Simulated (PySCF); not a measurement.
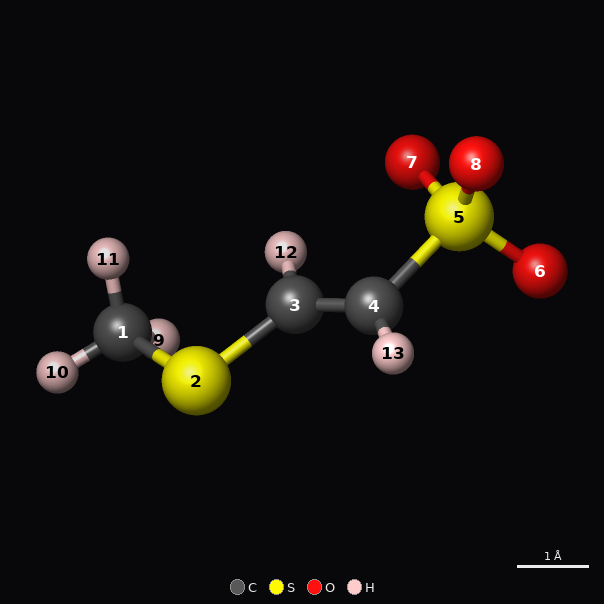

Orthographic view with a scale bar. The species has charge −1 and is a spin singlet. Computed geometry: GFN2-xTB optimisation. No frequency run is at hand to confirm it as a minimum.

Give an XYZ file in the frame of the picture: x to the right, y up, z towards the viewer, origin at the mean of the atomic positions.

```xyz
13
C3H5O3S2
C   -2.50  -0.66  -0.89
S   -1.45  -1.35   0.44
C   -0.05  -0.27   0.25
C    1.07  -0.29   0.93
S    2.28   0.98   0.44
O    3.43   0.21  -0.02
O    1.62   1.75  -0.61
O    2.53   1.73   1.67
H   -1.98  -0.77  -1.84
H   -3.42  -1.23  -0.90
H   -2.70   0.38  -0.68
H   -0.18   0.48  -0.52
H    1.34  -0.96   1.72
```

Time and hardware: the TDDFT wB97X-D/def2-SVPD run behind this (13 atoms in its input) needed 54 s of wall time on one thread (processor not recorded).
